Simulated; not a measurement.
# TaSnI: what a guessed cell relaxes into, part 2 of 3

Where does this trial cell of TaSnI go when cell and atoms are let free?

DFT PBE, scalar-relativistic, plane waves, PAW. Earlier steps stand in the parts before.

### Step 3. Rough relaxation on the coarse mesh

File input.yaml:

```yaml
crystal:
  lattice:
    - [4.20571369, 0.0, 0.0]
    - [0.0, 2.41414272, 4.93095139]
    - [0.0, -2.41414272, 4.93095139]
  atoms:
    - { symbol: Ta, position: [0.0, 0.28537127, 0.28537127] }
    - { symbol: Sn, position: [0.0, 0.88947445, 0.88947445] }
    - { symbol: I, position: [0.0, 0.55118952, 0.55118952] }
basis:
  ecutwfc: 420
kpoints:
  mp_grid: { grid: [4, 4, 4] }
hamiltonian:
  xc: pbe
scf:
  occupations: { method: gaussian, width: 0.1 }
  lower_state_search: "off"
output:
  forces: true
  stress: true
  eigenvalues: true
relax:
  adjacent_minimum: "off"
  f_tol: 0.04
  max_steps: 70
  cell: { stress_tol: 0.4 }
```

The run is started by

```bash
dft run input.yaml --threads 1 --pin off --max-ram 2560MiB --backend cpu --events-out ev --progress --plain --runs-dir out
```

Standard output:

```text
Warning: RAYON_NUM_THREADS=1 ignored (pool sized by the plan → 1); use --threads N
Engine: dft, aarch64-unknown-linux-gnu
Pseudopotentials: kind: paw
Pseudopotential: Ta, paw, valence charge 13, recommended cutoff 420 eV (normal), Ta.paw
Pseudopotential: Sn, paw, valence charge 14, recommended cutoff 420 eV (normal), Sn.paw
Pseudopotential: I, paw, valence charge 17, recommended cutoff 420 eV (normal), I.paw
Functional definition: PBE
  parameter kappa = 0.804
  parameter beta = 0.06672455060314922
  exchange = pbe_x(kappa = kappa, mu = beta*pi^2/3)
  correlation = pbe_c(beta = beta)
Crystal: 3 atoms, lattice volume = 100.130 Å³
Basis set: ecut = 420 eV, 1939 PW (Γ), exchange–correlation on 60×80×80 points (8 copies of the dense FFT grid, shifted against one another)
Bands: 27, of which v1, the nominal top of the filled ones, is band 22 counted from 1 (21 counted from 0)
Symmetry: 4 space group operations
Space group: Amm2 (ITA 38), of the structure as read, at distance tolerance 4.6e-5 Å
k-points: 21 of 64 (time reversal used)
Non-local potential: Ta, projectors of the file, l = 0: 3, l = 1: 2, l = 2: 2, l = 3: 1
Non-local potential: Sn, projectors of the file, l = 0: 2, l = 1: 2, l = 2: 2, l = 3: 2
Non-local potential: I, projectors of the file, l = 0: 2, l = 1: 2, l = 2: 2, l = 3: 2
PAW form: soft (Blöchl's): semilocal exchange-correlation on the pseudo side does not see the compensation charge
PAW one-centre angular grid: Ta, 590 points (default); XC on 64 Gauss nodes
PAW one-centre angular grid: Sn, 590 points (default); XC on 64 Gauss nodes
PAW one-centre angular grid: I, 590 points (default); XC on 64 Gauss nodes
Initial density: superposition of atomic densities (neutral atoms: chi_scale 0, normalization atom), corrected by the library's trained network
Initial wavefunctions: pseudopotential atomic-orbital guess
Functional: x = pbe(κ = 0.804, μ = 0.2195149727645171), c = pbe(β = 0.06672455060314922)
SCF iter   1: F=—  HF=-23464.538252 eV  |F-HF|=—  |Δ(HF+E_count)|=         —  Δρ=8.10e-3  dr2=9.11e-2  ethr=1.77e-3  ⟨swp⟩=6.9  Hψ=2773  notcnv=0
preconditioner: auto → LDOS  [metal: Δε(μ)=0.045 eV  Ē_g=6.586 eV  σ=0.100 eV  W_gap=0.25  n_scr=24 (ndim 8)  ℏωp=14.8 eV  f_vac=0.058  D(μ)=4.56/eV (n_scr^D=36)  β→1.0]
SCF iter   2: F=—  HF=-23464.523035 eV  |F-HF|=—  |Δ(HF+E_count)|=   1.52e-2  Δρ=4.06e-3  dr2=1.39e-2  ethr=2.07e-4  ⟨swp⟩=2.0  Hψ=1168  notcnv=0  defer=5
SCF iter   3: F=—  HF=-23464.521176 eV  |F-HF|=—  |Δ(HF+E_count)|=   1.86e-3  Δρ=1.45e-3  dr2=3.63e-3  ethr=3.16e-5  ⟨swp⟩=2.0  Hψ=1027  notcnv=0  defer=5
SCF iter   4: F=—  HF=-23464.520474 eV  |F-HF|=—  |Δ(HF+E_count)|=   7.02e-4  Δρ=5.47e-4  dr2=4.95e-4  ethr=8.26e-6  ⟨swp⟩=2.9  Hψ=918  notcnv=0  defer=5
SCF iter   5: F=—  HF=-23464.520387 eV  |F-HF|=—  |Δ(HF+E_count)|=   8.70e-5  Δρ=1.88e-4  dr2=5.97e-5  ethr=1.12e-6  ⟨swp⟩=3.0  Hψ=1029  notcnv=0  defer=5
SCF iter   6: F=—  HF=-23464.520380 eV  |F-HF|=—  |Δ(HF+E_count)|=   7.06e-6  Δρ=3.87e-5  dr2=3.05e-6  ethr=1.36e-7  ⟨swp⟩=2.0  Hψ=1012  notcnv=0  defer=4
SCF iter   7: F=—  HF=-23464.520381 eV  |F-HF|=—  |Δ(HF+E_count)|=   9.19e-7  Δρ=1.37e-5  dr2=3.32e-7  ethr=6.94e-9  ⟨swp⟩=2.0  Hψ=670  notcnv=0  defer=4
SCF iter   8: F=-23464.520381 eV  HF=-23464.520381 eV  |F-HF|=9.76e-9  |Δ(HF+E_count)|=   4.33e-8  Δρ=4.40e-6  dr2=2.51e-8  ethr=2.27e-10  ⟨swp⟩=8.0  Hψ=2567  notcnv=0
SCF 1 converged in 8 iterations: F = -23464.520381 eV  dr2 = 2.51e-8
relax step   1: F+E_penalty+E_count = -23464.52038093 eV  Δ(F+E_penalty+E_count) = +0.000e0 eV  max|allowed force component| = 3.232e0 eV/Å  Δτ_max = 0.0000 Å  P = +5.576 GPa  Ω = 100.130 Å³  (8 SCF iters, dr2 threshold 1.00e-7 eV, accepted)
Crystal: 3 atoms, lattice volume = 101.771 Å³
Basis set: ecut = 420 eV, 2021 PW (Γ), exchange–correlation on 60×80×80 points (8 copies of the dense FFT grid, shifted against one another)
Initial density: handed on by an earlier stage of this run
Initial wavefunctions: those handed on with the density
iter 1 solved again at ethr=1.19e-3 eV; its pass at ethr=3.10e-3 eV (dr2=5.23e-1 eV) is discarded
SCF iter   1: F=—  HF=-23465.513817 eV  |F-HF|=—  |Δ(HF+E_count)|=         —  Δρ=1.64e-2  dr2=5.24e-1  ethr=1.19e-3  ⟨swp⟩=1.0  Hψ=3663  notcnv=0
preconditioner: auto → LDOS  [metal: Δε(μ)=0.058 eV  Ē_g=6.356 eV  σ=0.100 eV  W_gap=0.31  n_scr=24 (ndim 8)  ℏωp=14.7 eV  f_vac=0.025  D(μ)=4.26/eV (n_scr^D=36)  β→1.0]
SCF iter   2: F=—  HF=-23465.451419 eV  |F-HF|=—  |Δ(HF+E_count)|=   6.24e-2  Δρ=1.17e-2  dr2=1.81e-1  ethr=1.19e-3  ⟨swp⟩=3.0  Hψ=1208  notcnv=0
SCF iter   3: F=—  HF=-23465.399541 eV  |F-HF|=—  |Δ(HF+E_count)|=   5.19e-2  Δρ=2.68e-3  dr2=1.22e-2  ethr=4.11e-4  ⟨swp⟩=3.0  Hψ=1309  notcnv=0  defer=7
SCF iter   4: F=—  HF=-23465.397520 eV  |F-HF|=—  |Δ(HF+E_count)|=   2.02e-3  Δρ=7.71e-4  dr2=1.14e-3  ethr=2.77e-5  ⟨swp⟩=2.0  Hψ=976  notcnv=0  defer=7
SCF iter   5: F=—  HF=-23465.397422 eV  |F-HF|=—  |Δ(HF+E_count)|=   9.77e-5  Δρ=2.34e-4  dr2=9.03e-5  ethr=2.58e-6  ⟨swp⟩=2.5  Hψ=827  notcnv=0  defer=7
SCF iter   6: F=—  HF=-23465.397427 eV  |F-HF|=—  |Δ(HF+E_count)|=   5.04e-6  Δρ=6.95e-5  dr2=5.71e-6  ethr=2.05e-7  ⟨swp⟩=2.6  Hψ=822  notcnv=0  defer=7
SCF iter   7: F=—  HF=-23465.397429 eV  |F-HF|=—  |Δ(HF+E_count)|=   1.66e-6  Δρ=2.37e-5  dr2=6.53e-7  ethr=1.30e-8  ⟨swp⟩=2.2  Hψ=791  notcnv=0  defer=7
SCF iter   8: F=-23465.397429 eV  HF=-23465.397429 eV  |F-HF|=8.29e-9  |Δ(HF+E_count)|=   8.95e-9  Δρ=5.86e-6  dr2=3.44e-8  ethr=6.82e-10  ⟨swp⟩=8.3  Hψ=2613  notcnv=0
SCF 2 converged in 8 iterations: F = -23465.397429 eV  dr2 = 3.44e-8
relax step   2: F+E_penalty+E_count = -23465.39742878 eV  Δ(F+E_penalty+E_count) = -8.770e-1 eV  max|allowed force component| = 5.173e-1 eV/Å  Δτ_max = 0.1948 Å  P = -1.408 GPa  Ω = 101.771 Å³  energy of the carried Pulay correction = -3.606e-4 eV  (8 SCF iters, dr2 threshold 3.00e-7 eV, accepted)
Crystal: 3 atoms, lattice volume = 96.864 Å³
Basis set: ecut = 420 eV, 1901 PW (Γ), exchange–correlation on 60×80×80 points (8 copies of the dense FFT grid, shifted against one another)
iter 1 solved again at ethr=1.20e-4 eV; its pass at ethr=3.10e-3 eV (dr2=5.27e-2 eV) is discarded
SCF iter   1: F=—  HF=-23465.749752 eV  |F-HF|=—  |Δ(HF+E_count)|=         —  Δρ=5.14e-3  dr2=5.31e-2  ethr=1.20e-4  ⟨swp⟩=1.2  Hψ=3545  notcnv=0
preconditioner: auto → Kerker (q_TF=auto, 2.392 Å⁻¹)  [metal: Δε(μ)=0.037 eV  Ē_g=6.280 eV  σ=0.100 eV  W_gap=0.20  n_scr=24 (ndim 8)  ℏωp=15.1 eV  f_vac=0.003  D(μ)=3.70/eV (n_scr^D=28)]
SCF iter   2: F=—  HF=-23465.740826 eV  |F-HF|=—  |Δ(HF+E_count)|=   8.93e-3  Δρ=2.58e-3  dr2=1.27e-2  ethr=1.20e-4  ⟨swp⟩=1.2  Hψ=571  notcnv=0
SCF iter   3: F=—  HF=-23465.738086 eV  |F-HF|=—  |Δ(HF+E_count)|=   2.74e-3  Δρ=8.44e-4  dr2=2.07e-3  ethr=2.88e-5  ⟨swp⟩=2.0  Hψ=760  notcnv=0
SCF iter   4: F=—  HF=-23465.737762 eV  |F-HF|=—  |Δ(HF+E_count)|=   3.25e-4  Δρ=3.47e-4  dr2=2.23e-4  ethr=4.71e-6  ⟨swp⟩=2.1  Hψ=852  notcnv=0
SCF iter   5: F=—  HF=-23465.737760 eV  |F-HF|=—  |Δ(HF+E_count)|=   1.82e-6  Δρ=1.15e-4  dr2=2.49e-5  ethr=5.06e-7  ⟨swp⟩=2.0  Hψ=677  notcnv=0
SCF iter   6: F=—  HF=-23465.737764 eV  |F-HF|=—  |Δ(HF+E_count)|=   4.70e-6  Δρ=4.29e-5  dr2=3.39e-6  ethr=5.67e-8  ⟨swp⟩=2.0  Hψ=843  notcnv=0
SCF iter   7: F=—  HF=-23465.737765 eV  |F-HF|=—  |Δ(HF+E_count)|=   8.10e-7  Δρ=1.53e-5  dr2=4.63e-7  ethr=7.70e-9  ⟨swp⟩=2.0  Hψ=847  notcnv=0
SCF iter   8: F=-23465.737765 eV  HF=-23465.737765 eV  |F-HF|=1.95e-9  |Δ(HF+E_count)|=   1.37e-7  Δρ=5.71e-6  dr2=4.59e-8  ethr=6.82e-10  ⟨swp⟩=6.9  Hψ=2443  notcnv=0
SCF 3 converged in 8 iterations: F = -23465.737765 eV  dr2 = 4.59e-8
relax step   3: F+E_penalty+E_count = -23465.73776536 eV  Δ(F+E_penalty+E_count) = -3.403e-1 eV  max|allowed force component| = 3.247e-1 eV/Å  Δτ_max = 0.0404 Å  P = -2.432 GPa  Ω = 96.864 Å³  energy of the carried Pulay correction = +7.354e-4 eV  (8 SCF iters, dr2 threshold 3.00e-7 eV, accepted)
[... from here on, the SCF cycles and remarks between the steps are left out ...]
relax step   4: F+E_penalty+E_count = -23466.03738805 eV  Δ(F+E_penalty+E_count) = -2.996e-1 eV  max|allowed force component| = 2.772e-1 eV/Å  Δτ_max = 0.0363 Å  P = -2.899 GPa  Ω = 91.842 Å³  energy of the carried Pulay correction = +1.915e-3 eV  (7 SCF iters, dr2 threshold 3.00e-7 eV, accepted)
relax step   5: F+E_penalty+E_count = -23466.29877322 eV  Δ(F+E_penalty+E_count) = -2.614e-1 eV  max|allowed force component| = 2.895e-1 eV/Å  Δτ_max = 0.0384 Å  P = -2.639 GPa  Ω = 86.258 Å³  energy of the carried Pulay correction = +3.302e-3 eV  (7 SCF iters, dr2 threshold 3.00e-7 eV, accepted)
relax step   6: F+E_penalty+E_count = -23466.47632262 eV  Δ(F+E_penalty+E_count) = -1.775e-1 eV  max|allowed force component| = 2.645e-1 eV/Å  Δτ_max = 0.0609 Å  P = -0.768 GPa  Ω = 80.039 Å³  energy of the carried Pulay correction = +4.948e-3 eV  (7 SCF iters, dr2 threshold 3.00e-7 eV, accepted)
relax step   7: F+E_penalty+E_count = -23466.43847985 eV  Δ(F+E_penalty+E_count) = +3.784e-2 eV  max|allowed force component| = 1.002e0 eV/Å  Δτ_max = 0.0669 Å  P = +1.331 GPa  Ω = 76.809 Å³  energy of the carried Pulay correction = +5.849e-3 eV  (7 SCF iters, dr2 threshold 3.00e-7 eV, rejected (line search))
relax step   8: F+E_penalty+E_count = -23466.53529200 eV  Δ(F+E_penalty+E_count) = -5.897e-2 eV  max|allowed force component| = 2.354e-1 eV/Å  Δτ_max = 0.0692 Å  P = -0.754 GPa  Ω = 79.015 Å³  energy of the carried Pulay correction = +5.230e-3 eV  (8 SCF iters, accepted)
relax step   9: F+E_penalty+E_count = -23466.54747521 eV  Δ(F+E_penalty+E_count) = -1.218e-2 eV  max|allowed force component| = 1.248e-2 eV/Å  Δτ_max = 0.0536 Å  P = +1.388 GPa  Ω = 77.028 Å³  energy of the carried Pulay correction = +5.787e-3 eV  (7 SCF iters, dr2 threshold 3.00e-7 eV, accepted)
relax step  10: F+E_penalty+E_count = -23466.55333926 eV  Δ(F+E_penalty+E_count) = -5.864e-3 eV  max|allowed force component| = 1.521e-1 eV/Å  Δτ_max = 0.0203 Å  P = -0.402 GPa  Ω = 78.584 Å³  energy of the carried Pulay correction = +5.350e-3 eV  (7 SCF iters, dr2 threshold 3.00e-7 eV, accepted)
relax step  11: F+E_penalty+E_count = -23466.55896170 eV  Δ(F+E_penalty+E_count) = -5.622e-3 eV  max|allowed force component| = 3.143e-3 eV/Å  Δτ_max = 0.0205 Å  P = +0.008 GPa  Ω = 78.201 Å³  energy of the carried Pulay correction = +5.457e-3 eV  (6 SCF iters, dr2 threshold 3.00e-7 eV, accepted)
Basis set: ecut = 420 eV, 1553 PW (Γ), exchange–correlation on 48×72×72 points (8 copies of the dense FFT grid, shifted against one another)
Initial wavefunctions: pseudopotential atomic-orbital guess (no wavefunctions were taken with the density)
iter 1 solved again at ethr=1.34e-7 eV; its pass at ethr=3.10e-3 eV (dr2=5.90e-5 eV) is discarded
SCF iter   1: F=—  HF=-23466.557138 eV  |F-HF|=—  |Δ(HF+E_count)|=         —  Δρ=5.38e-4  dr2=6.54e-6  ethr=1.34e-7  ⟨swp⟩=3.2  Hψ=4159  notcnv=0
preconditioner: auto → Kerker (q_TF=auto, 2.479 Å⁻¹)  [metal: Δε(μ)=0.080 eV  Ē_g=13.289 eV  σ=0.100 eV  W_gap=0.37  n_scr=26 (ndim 8)  ℏωp=21.4 eV  f_vac=0.000  D(μ)=1.93/eV (n_scr^D=8)]
SCF iter   2: F=—  HF=-23466.557689 eV  |F-HF|=—  |Δ(HF+E_count)|=   5.50e-4  Δρ=2.73e-4  dr2=1.72e-6  ethr=1.49e-8  ⟨swp⟩=2.5  Hψ=918  notcnv=0
SCF iter   3: F=—  HF=-23466.557880 eV  |F-HF|=—  |Δ(HF+E_count)|=   1.92e-4  Δρ=1.10e-5  dr2=1.73e-8  ethr=3.92e-9  ⟨swp⟩=2.0  Hψ=708  notcnv=0
SCF iter   4: F=—  HF=-23466.557881 eV  |F-HF|=—  |Δ(HF+E_count)|=   2.23e-7  Δρ=2.46e-6  dr2=4.30e-9  ethr=4.36e-12  ⟨swp⟩=6.9  Hψ=2572  notcnv=0
SCF iter   5: F=-23466.557881 eV  HF=-23466.557881 eV  |F-HF|=1.24e-10  |Δ(HF+E_count)|=   5.62e-9  Δρ=7.06e-7  dr2=7.73e-10  ethr=4.36e-12  ⟨swp⟩=4.6  Hψ=1942  notcnv=0
SCF 12 converged in 5 iterations: F = -23466.557881 eV  dr2 = 7.73e-10
relax step  12: F+E_penalty+E_count = -23466.55788057 eV  Δ(F+E_penalty+E_count) = +1.081e-3 eV  max|allowed force component| = 3.117e-3 eV/Å  Δτ_max = 0.0000 Å  P = -0.014 GPa  Ω = 78.201 Å³  stress off target by 6.12e-2 GPa  SCF on the basis re-selected at this cell (its energy is not comparable with the rows above)  (5 SCF iters)
basis re-selected at this cell: Δ(F+E_penalty+E_count) = +1.081e-3 eV, ΔP = -0.022 GPa vs the last step (what re-selecting the basis moved, of the pressure what is left beyond the Pulay correction that the steps carried, after the strain that the cell walked since its last selection, with what the two solves' SCF thresholds leave and, on support functions, any second-order correction that the steps lacked; it is no measure of the basis error at this ecutwfc). The dense FFT grid was sized anew with the basis: this SCF ran on 24×36×36 points, the steps before it on 30×40×40, so part of this shift can come from that change (see relax.cell in the input reference). This SCF's stress stands 6.12e-2 GPa from its target on what of the cell is left free (relax.cell.stress_tol is 4.00e-1 GPa) and its largest allowed force component is 3.12e-3 eV/Å (relax.f_tol is 4.00e-2 eV/Å): within both
SCF converged after 5 iterations
Free energy (F): -23466.557881 eV
Harris-Foulkes:  -23466.557881 eV  (|F-HF|=1.24e-10)
Internal energy: -23466.548227 eV  (E = F + TS)
E sigma→0 (E₀):  -23466.553054 eV
Entropy (-TS):   -0.009653 eV (-3.218 meV/atom)
Fermi energy:    12.343003 eV
--- Per-component energies (eV) ---
  E_band       = -557.566277
  E_kinetic    = 739.808356
  E_local      = -3219.506006  (includes V_loc(G=0)·N_el)
  E_nonlocal   = -110.113654
  E_hartree    = 1670.790421
  E_xc         = -727.608235
  E_vxc        = -426.921107  (∫ρ·V_xc dr)
  E_paw        = -17347.821072  (= ΣΔE_a)
  E_vpaw       = -882.414922  (= ΣTr[D̂ρ^β])
  E_aug_tail   = 0.000182  (compensation charges beyond the density's cutoff)
  E_ewald      = -4472.098219
  E_smearing   = -0.009653  (= −TS)
  E_closure    = 0.000000  (closes the sum)
  Σ components = -23466.557881   (vs F -23466.557881, Δ=0.00e0)
--- Forces (eV/Å), atoms counted from 1 ---
  atom   1  Ta     0.00000000    -0.00000000     0.00311726
  atom   2  Sn     0.00000000     0.00000000    -0.00076300
  atom   3  I     -0.00000000    -0.00000000    -0.00235427
  max |Σ_I F_I| component: 1.26e-8 eV/Å
--- Stress (GPa, compression-positive) ---
       -0.048020      -0.000000      -0.000000
       -0.000000      -0.054974       0.000000
       -0.000000       0.000000       0.061156
  P = ⅓ Tr σ = -0.0139 GPa (-0.139 kbar)
--- Band table (eV; the first three rows and the last of 21) ---
  k-point 0: bands = ["-56.1227", "-34.2030", "-34.2030", "-34.0720", "-34.0720", "-34.0493", "-22.6287", "-22.6276", "-22.3416", "-8.9992", "-8.8514", "-8.8513", "-8.8285", "-8.8284", "-2.7463", "4.9326", "6.3934", "6.3944", "10.4570", "11.1463", "11.1476", "11.5613", "14.0623", "14.2025", "14.2030", "15.1958", "15.1978"]
  k-point 1: bands = ["-56.1227", "-34.2030", "-34.2029", "-34.0720", "-34.0720", "-34.0493", "-22.6298", "-22.6280", "-22.3416", "-8.9954", "-8.8570", "-8.8514", "-8.8286", "-8.8285", "-2.6012", "3.8003", "6.4277", "7.7791", "9.6614", "11.0474", "11.1849", "11.5062", "14.1828", "14.3853", "14.6468", "15.6593", "16.8445"]
  k-point 2: bands = ["-56.1227", "-34.2029", "-34.2028", "-34.0720", "-34.0720", "-34.0493", "-22.6311", "-22.6282", "-22.3416", "-8.9918", "-8.8629", "-8.8514", "-8.8286", "-8.8285", "-2.4411", "3.2209", "6.4652", "7.3841", "10.6731", "10.9222", "11.4730", "12.6523", "13.3401", "14.1633", "14.4653", "16.2924", "16.8341"]
  k-point 20: bands = ["-56.1159", "-34.2025", "-34.2025", "-34.0766", "-34.0766", "-34.0301", "-22.6131", "-22.6122", "-22.5191", "-8.8869", "-8.8866", "-8.8552", "-8.8448", "-8.8225", "-1.3733", "4.9479", "6.3521", "7.5688", "9.0152", "9.5345", "11.3744", "11.6938", "13.2188", "13.6221", "14.0204", "14.2104", "16.6718"]
--- Relaxed structure (11 steps of the walk, 10 accepted, 1 SCFs on fresh bases) ---
  F+E_penalty+E_count = -23466.55788057 eV   max|allowed force component| = 3.117e-3 eV/Å   (the final SCF, on the basis selected at the relaxed cell)
  cell:  # Å, volume = 78.2011 Å³
    - [3.3013025596774743, 3.065459341582672e-17, 1.744318294324909e-34]
    - [1.7596196266364965e-17, 2.6163033780681446, 4.526991231974441]
    - [-1.7596196266364965e-17, -2.6163033780681446, 4.526991231974441]
  atoms:
    - { symbol: Ta, position: [-1.6386031561063944e-33, 0.24202130452657078, 0.24202130452657078] }
    - { symbol: Sn, position: [4.228250495148009e-33, 0.9087264793015898, 0.9087264793015898] }
    - { symbol: I, position: [-2.3757964411114235e-33, 0.5752874561718397, 0.5752874561718397] }
```

Run time: 84 s. Hardware: 1 thread of Arm Neoverse V1, shared host; peak memory 0.38 GiB.

The steps of the relaxation:

```
step  energy from step 1 (eV/cell)  largest force component (eV/Å)  pressure (GPa)  volume (Å³)
   1                        0.0000                          3.2324            5.58       100.13
   2                       -0.8770                          0.5173           -1.41       101.77
   3                       -1.2174                          0.3247           -2.43        96.86
   4                       -1.5170                          0.2772           -2.90        91.84
   5                       -1.7784                          0.2895           -2.64        86.26
   6                       -1.9559                          0.2645           -0.77        80.04
   7                       -1.9181                          1.0023            1.33        76.81
   8                       -2.0149                          0.2354           -0.75        79.02
   9                       -2.0271                          0.0125            1.39        77.03
  10                       -2.0330                          0.1521           -0.40        78.58
  11                       -2.0386                          0.0031            0.01        78.20
  12                       -2.0375                          0.0031           -0.01        78.20
```

Step 1 is the start. Step 12 repeats the geometry before it on a plane-wave basis chosen anew for that cell, so its energy need not be comparable with the rows above. Step 7 was tried and not accepted.

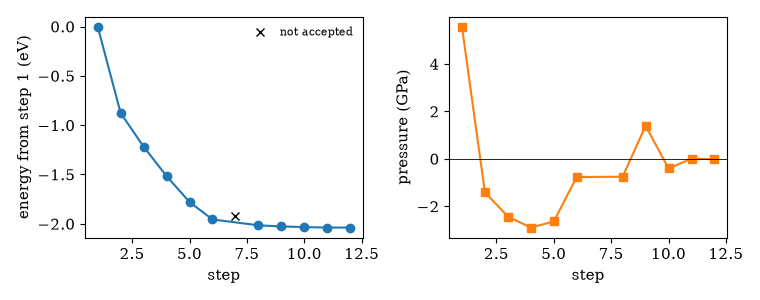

Energy and pressure along the relaxation.

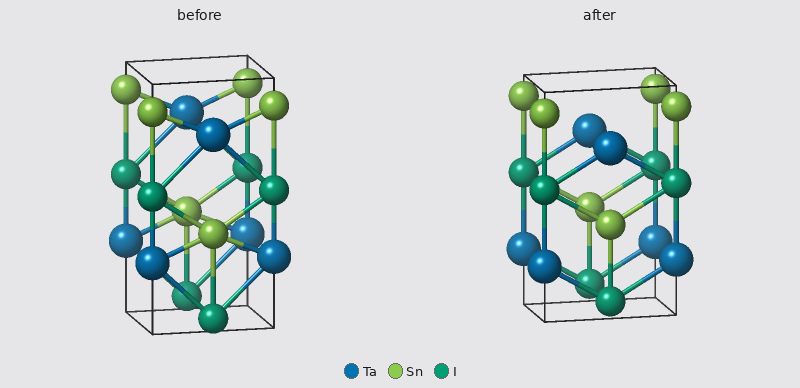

The structure before (left) and after (right) the relaxation, drawn at the same scale.

Lengths and angles in the start's conventional setting:

|  | before | after | change |
| --- | --- | --- | --- |
| a (Å) | 4.206 | 3.301 | -21.5 % |
| b (Å) | 4.828 | 5.233 | +8.4 % |
| c (Å) | 9.862 | 9.054 | -8.2 % |
| volume (Å³/atom) | 33.38 | 26.07 | -21.9 % |
| shortest distance (Å) | 2.621 | 3.017 | +15.1 % |
| space group (0.01 Å) | Amm2 | P-6m2 | changed |

Forces and stress were held to the start's 4 operations: a distortion of lower symmetry was not tested.

(Part 2 of 3 ends here.)
